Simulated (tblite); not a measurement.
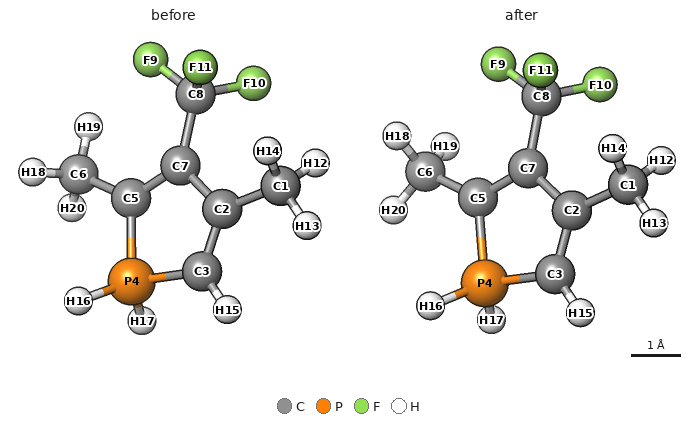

The structure of C₇H₉F₃P (charge +1) before (left) and after (right) a relaxation, at one scale.

A ball-and-stick model, seen at a tilt.

The calculation used tblite 0.8.0, GFN2-xTB geometry optimisation, gas phase. 

> Summarise the run.

After 100 geometry steps the energy has fallen by 6.71 kcal/mol. The largest move after the best rigid fit is that of H18, 0.82 Å. Largest moves by element: H 0.82 Å, F 0.17 Å, P 0.12 Å, C 0.12 Å. Some distances before and after: P4–C5 1.766 → 1.813 Å, P4–H17 1.422 → 1.375 Å, C8–F11 1.367 → 1.337 Å, C8–F10 1.364 → 1.338 Å. Among the angles between lasting bonds that change: H16–P4–H17 113.1° → 106.7°, P4–C5–C7 112.5° → 106.4°, C2–C7–C5 111.6° → 116.5°. Groups turn about C5–C6 by about 45°.
